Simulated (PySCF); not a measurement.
**One shape, several levels: CH3N (SMILES C[N])**

Aim: a comparison of 3 runs (UTPSS0-D3(0)/def2-SVP, TD-PBE38/6-31G*, NEVPT2(8,8)/ccECP-cc-pVDZ) of CH3N. The job is set up through a Python script.

Program for the calculation: PySCF 2.14.0.

3 further runs of the same task are left out: 3 set aside as unsound or not needed.

**1. The system as given**

The species is CH3N (5 atoms), meant as a triplet with charge 0. SMILES: `C[N]`. The shape is that of a GFN2-xTB optimisation.

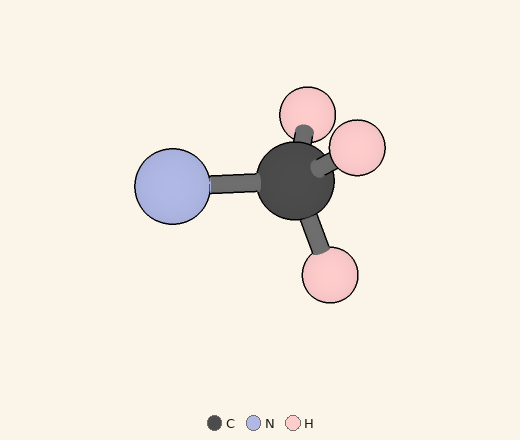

Viewed from a chosen angle; carbon dark grey, nitrogen light blue, hydrogen pink.

**2. Energy and one-electron properties at UTPSS0-D3(0)/def2-SVP (density fitting, COSMO acetonitrile) (run 1)**

run.py

```python
# C[N]
from pyscf import gto, dft, solvent
from pyscf import df

mol = gto.Mole()
mol.atom = '''
C     -0.049397    -0.017556    -0.013417
N      2.278726     0.810296     0.617562
H     -1.532965     1.257386     0.716584
H     -0.280246    -0.130127    -2.085502
H     -0.416099    -1.920000     0.764791
'''
mol.verbose = 4
mol.basis = 'def2-svp'
mol.spin = 2
mol.symmetry = True
mol.max_memory = 1860
mol.unit = 'bohr'
mol.build()

myscf = dft.UKS(mol, xc='tpss0')
myscf = myscf.density_fit(auxbasis=df.aug_etb(mol, beta=2.0))
myscf = myscf.PCM()
myscf.with_solvent.method = 'COSMO'
myscf.with_solvent.eps = 35.688  # acetonitrile
myscf.max_cycle = 100
myscf.disp = 'd3zero'
myscf.kernel()
if not myscf.converged:
    myscf = myscf.newton().run(myscf.mo_coeff, myscf.mo_occ)

e_final = myscf.e_tot
print('Final energy', e_final)
dip = myscf.dip_moment()
pop, q = myscf.mulliken_pop()
quad = myscf.quad_moment()
```

On the command line:

```console
$ OMP_NUM_THREADS=1 python run.py
```

Log:

```text
PySCF version 2.14.0

[INPUT] num. atoms = 5
[INPUT] num. electrons = 16
[INPUT] charge = 0
[INPUT] spin (= nelec alpha-beta = 2S) = 2
[INPUT] symmetry True subgroup None
[INPUT] Mole.unit = bohr
[INPUT] Symbol           X                Y                Z      unit          X                Y                Z       unit  Magmom
[INPUT]  1 C     -0.026139766688  -0.009290235115  -0.007099970639 AA   -0.049397000000  -0.017556000000  -0.013417000000 Bohr   0.0
[INPUT]  2 N      1.205849869131   0.428790177300   0.326799736730 AA    2.278726000000   0.810296000000   0.617562000000 Bohr   0.0
[INPUT]  3 H     -0.811210143138   0.665380016530   0.379199922510 AA   -1.532965000000   1.257386000000   0.716584000000 Bohr   0.0
[INPUT]  4 H     -0.148299796651  -0.068860242925  -1.103600131728 AA   -0.280246000000  -0.130127000000  -2.085502000000 Bohr   0.0
[INPUT]  5 H     -0.220190108287  -1.016020244966   0.404709968317 AA   -0.416099000000  -1.920000000000   0.764791000000 Bohr   0.0

[... 56 lines left out ...]
WARN: PCM is an experimental feature. It is still in testing.
[... 17 lines left out ...]
WARN: HOMO -0.203785278745998 >= LUMO -0.203789727960234
[... 8 lines left out ...]
Solvent Energy = -0.00610118077508373
[... 11 lines left out ...]
Solvent Energy = -0.00627722797640476
[... 11 lines left out ...]
Solvent Energy = -0.00624206930971384
[... 11 lines left out ...]
Solvent Energy = -0.00624743335436611
[... 11 lines left out ...]
Solvent Energy = -0.00624755734038785
[... 7 lines left out ...]
converged SCF energy = -94.4787603588537  <S^2> = 2.0102153  2S+1 = 3.0068025
[... 1 line left out ...]
Dipole moment(X, Y, Z, Debye): -2.40479, -0.85512, -0.65170
[... 12 lines left out ...]
Traceless quadrupole moment (Debye*A):
```

Wall time 7.5 s (1 thread of Arm Neoverse V2, shared host); peak memory 0.28 GiB.

Atomic charges (e):

```
atom  Mulliken
  C1    -0.000
  N2    -0.251
  H3    +0.084
  H4    +0.084
  H5    +0.084
```

**3. The vertical excitations at TD-PBE38/6-31G(d) (spherical functions, C-PCM ethanol) (run 2)**

start.xyz

```xyz
5

C     -0.026140    -0.009290    -0.007100
N      1.205850     0.428790     0.326800
H     -0.811210     0.665380     0.379200
H     -0.148300    -0.068860    -1.103600
H     -0.220190    -1.016020     0.404710
```

calc.py

```python
from pyscf import gto, dft, tdscf, solvent

mol = gto.Mole()
mol.atom = 'start.xyz'
mol.verbose = 4
mol.max_memory = 1860
mol.basis = '6-31g*'
mol.charge = 0
mol.spin = 2
mol.build()

mf = dft.UKS(mol, xc='pbe38')
mf = mf.PCM()
mf.with_solvent.method = 'C-PCM'
mf.with_solvent.eps = 24.852
mf.max_cycle = 100
mf.kernel()

e_final = mf.e_tot
print('E(%s) = %.9f' % ('PBE38', e_final))

td = mf.TDDFT()
td.nstates = 5
td.kernel()
td.analyze()
roots = td.e * 27.211386
osc = td.oscillator_strength()
print('state   eV      nm      f')
for i, (w, f) in enumerate(zip(roots, osc), 1):
    print('%3d %9.4f %8.1f %9.5f' % (i, w, 1239.842 / w, f))
```

On the command line:

```console
$ OMP_NUM_THREADS=1 python calc.py
```

Log:

```text
PySCF version 2.14.0

[INPUT] num. atoms = 5
[INPUT] num. electrons = 16
[INPUT] charge = 0
[INPUT] spin (= nelec alpha-beta = 2S) = 2
[INPUT] symmetry False subgroup None
[INPUT] Mole.unit = angstrom
[INPUT] Symbol           X                Y                Z      unit          X                Y                Z       unit  Magmom
[INPUT]  1 C     -0.026140000000  -0.009290000000  -0.007100000000 AA   -0.049397440896  -0.017555555697  -0.013417055484 Bohr   0.0
[INPUT]  2 N      1.205850000000   0.428790000000   0.326800000000 AA    2.278726247307   0.810295664952   0.617562497508 Bohr   0.0
[INPUT]  3 H     -0.811210000000   0.665380000000   0.379200000000 AA   -1.532964729508   1.257385968763   0.716584146435 Bohr   0.0
[INPUT]  4 H     -0.148300000000  -0.068860000000  -1.103600000000 AA   -0.280246384273  -0.130126540938  -2.085501751070 Bohr   0.0
[INPUT]  5 H     -0.220190000000  -1.016020000000   0.404710000000 AA   -0.416098795368  -1.919999537081   0.764791059873 Bohr   0.0

[... 36 lines left out ...]
WARN: PCM is an experimental feature. It is still in testing.
[... 13 lines left out ...]
WARN: HOMO -0.198903932738698 >= LUMO -0.198908588034401
[... 8 lines left out ...]
Solvent Energy = -0.00649726493652446
[... 11 lines left out ...]
Solvent Energy = -0.00635397417812627
[... 11 lines left out ...]
Solvent Energy = -0.0063098403349412
[... 11 lines left out ...]
Solvent Energy = -0.00631338117887726
[... 11 lines left out ...]
Solvent Energy = -0.0063134333214968
[... 16 lines left out ...]
WARN: PCM is an experimental feature. It is still in testing.
[... 23 lines left out ...]
** Transition electric dipole moments (AU) **
state          X           Y           Z        Dip. S.      Osc.
  1        -0.0737      0.0394      0.2203      0.0555      0.0062
  2        -0.0618      0.2194     -0.0599      0.0555      0.0062
  3        -0.0381     -0.0274      0.1761      0.0332      0.0070
  4         0.0640     -0.1702     -0.0126      0.0332      0.0070
  5        -0.0000      0.0001      0.0000      0.0000      0.0000

** Transition velocity dipole moments (imaginary part, AU) **
state          X           Y           Z        Dip. S.      Osc.
  1        -0.0180      0.0096      0.0537      0.0033      0.0131
  2        -0.0151      0.0535     -0.0146      0.0033      0.0131
  3        -0.0127     -0.0091      0.0589      0.0037      0.0078
  4         0.0214     -0.0569     -0.0042      0.0037      0.0078
  5        -0.0000      0.0000      0.0000      0.0000      0.0000

** Transition magnetic dipole moments (imaginary part, AU) **
state          X           Y           Z
  1        -0.2694      0.9567     -0.2613
  2         0.3216     -0.1719     -0.9608
  3        -0.0297      0.0790      0.0059
  4        -0.0178     -0.0127      0.0817
  5        -0.1732     -0.0616     -0.0470
state   eV      nm      f
  1    4.5544    272.2   0.00619
  2    4.5545    272.2   0.00620
  3    8.5936    144.3   0.00699
  4    8.5936    144.3   0.00700
  5    8.7730    141.3   0.00000
```

Wall time 37 s (1 thread of Arm Neoverse V2, shared host); peak memory 0.32 GiB.

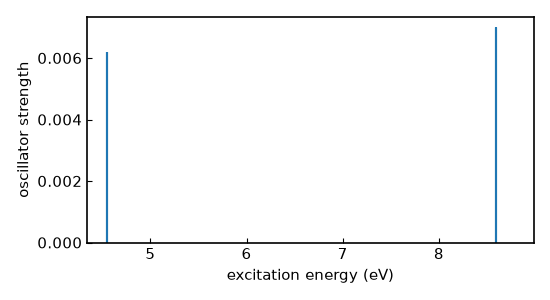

Vertical excitations as sticks.

The roots found:

```
excited state  energy (eV)  strength
            1        4.554    0.0062
            2        4.554    0.0062
            3        8.594    0.0070
            4        8.594    0.0070
            5        8.773    0.0000
```

**4. The energy at NEVPT2(8,8)/ccECP-cc-pVDZ (density fitting with aug-cc-pvtz-jkfit, core potential) (run 3)**

input.xyz

```xyz
5
CH3N
C     -0.026140    -0.009290    -0.007100
N      1.205850     0.428790     0.326800
H     -0.811210     0.665380     0.379200
H     -0.148300    -0.068860    -1.103600
H     -0.220190    -1.016020     0.404710
```

input.py

```python
from pyscf import gto, scf, mcscf, mrpt

mol = gto.M(
    atom='input.xyz',
    ecp='ccecp',
    spin=2,
    verbose=4,
    basis='ccecp-cc-pvdz',
    max_memory=1860,
)

mf = scf.ROHF(mol)
mf = mf.density_fit(auxbasis='aug-cc-pvtz-jkfit')
mf.max_cycle = 100
mf.diis_space = 12
mf = mf.newton()
mf.kernel()

cas = mcscf.CASSCF(mf, 8, 8)
cas.fix_spin_(ss=2.0)
cas.natorb = True
cas.kernel()
e_pt2 = mrpt.NEVPT(cas).kernel()
energy = cas.e_tot + e_pt2
print('E = %.10f Eh' % energy)
dip = mf.dip_moment()
pop, q = mf.mulliken_pop()
```

On the command line:

```console
$ OMP_NUM_THREADS=1 python input.py
```

Log:

```text
PySCF version 2.14.0

[INPUT] num. atoms = 5
[INPUT] num. electrons = 12
[INPUT] charge = 0
[INPUT] spin (= nelec alpha-beta = 2S) = 2
[INPUT] symmetry False subgroup None
[INPUT] Mole.unit = angstrom
[INPUT] Symbol           X                Y                Z      unit          X                Y                Z       unit  Magmom
[INPUT]  1 C     -0.026140000000  -0.009290000000  -0.007100000000 AA   -0.049397440896  -0.017555555697  -0.013417055484 Bohr   0.0
[INPUT]  2 N      1.205850000000   0.428790000000   0.326800000000 AA    2.278726247307   0.810295664952   0.617562497508 Bohr   0.0
[INPUT]  3 H     -0.811210000000   0.665380000000   0.379200000000 AA   -1.532964729508   1.257385968763   0.716584146435 Bohr   0.0
[INPUT]  4 H     -0.148300000000  -0.068860000000  -1.103600000000 AA   -0.280246384273  -0.130126540938  -2.085501751070 Bohr   0.0
[INPUT]  5 H     -0.220190000000  -1.016020000000   0.404710000000 AA   -0.416098795368  -1.919999537081   0.764791059873 Bohr   0.0

[... 49 lines left out ...]
converged SCF energy = -16.8793088240147
[... 23 lines left out ...]
sorting_mo_energy = False
[... 35 lines left out ...]
1-step CASSCF converged in  10 macro (150 JK  33 micro) steps
[... 3 lines left out ...]
Natural orbital (expansion on meta-Lowdin AOs) in CAS space
[... 23 lines left out ...]
CASSCF energy = -16.9357792332887
[... 7 lines left out ...]
Natural orbital (expansion on meta-Lowdin AOs) in CAS space
[... 32 lines left out ...]
Nevpt2 Energy = -0.187561306979680
[... 1 line left out ...]
Dipole moment(X, Y, Z, Debye): -1.83970, -0.65417, -0.49858
[... 8 lines left out ...]
pop of  0 C 3pz          -0.15116
pop of  0 C 3dxy          0.02004
pop of  0 C 3dyz          0.00731
pop of  0 C 3dz^2         0.01828
pop of  0 C 3dxz          0.01411
pop of  0 C 3dx2-y2       0.01970
pop of  1 N 2s            1.84429
pop of  1 N 3s            0.02310
pop of  1 N 2px           1.30919
pop of  1 N 2py           1.03197
pop of  1 N 2pz           1.01515
pop of  1 N 3px          -0.07875
pop of  1 N 3py          -0.00685
pop of  1 N 3pz          -0.00249
pop of  1 N 3dxy          0.00705
pop of  1 N 3dyz          0.00088
pop of  1 N 3dz^2         0.00368
pop of  1 N 3dxz          0.00563
pop of  1 N 3dx2-y2       0.00821
pop of  2 H 1s            1.26788
pop of  2 H 2s           -0.36042
pop of  2 H 2px           0.01081
pop of  2 H 2py           0.00903
pop of  2 H 2pz           0.00605
pop of  3 H 1s            1.26787
pop of  3 H 2s           -0.36042
pop of  3 H 2px           0.00365
pop of  3 H 2py           0.00461
pop of  3 H 2pz           0.01764
pop of  4 H 1s            1.26788
pop of  4 H 2s           -0.36041
pop of  4 H 2px           0.00398
pop of  4 H 2py           0.01566
pop of  4 H 2pz           0.00626
 ** Mulliken atomic charges  **
charge of    0C =     -0.03886
charge of    1N =     -0.16107
charge of    2H =      0.06664
charge of    3H =      0.06665
charge of    4H =      0.06664
```

Run time: 13 s. Hardware: 1 thread of Arm Neoverse V2, shared host; peak memory 0.14 GiB.

**5. Overview of the runs**

```
run                                                                               level        task  integral approximation  energy (Eh)  dipole moment (D) of the reference  HOMO energy (eV)  LUMO energy (eV)  wall time
  1                         UTPSS0-D3(0)/def2-SVP (density fitting, COSMO acetonitrile)  properties                     etb   -94.478760                                2.63             -7.88             -1.12      7.5 s
  2                                TD-PBE38/6-31G* (spherical functions, C-PCM ethanol)     excited                    none   -94.445696                                2.66             -8.51             -0.67       37 s
  3  NEVPT2(8,8)/ccECP-cc-pVDZ (density fitting with aug-cc-pvtz-jkfit, core potential)      energy       aug-cc-pvtz-jkfit   -17.123341                                2.02                 –                 –       13 s
```

**6. Summary of results**

| quantity | value |
| --- | --- |
| run 3: total energy | -17.12334 Eh |
| run 3: dipole moment (Hartree–Fock density) | 2.02 D |

What this shows: Some runs of one species differ in core potentials or relativity; totals across that change don't compare. All runs together took 58 s, the longest 37 s.
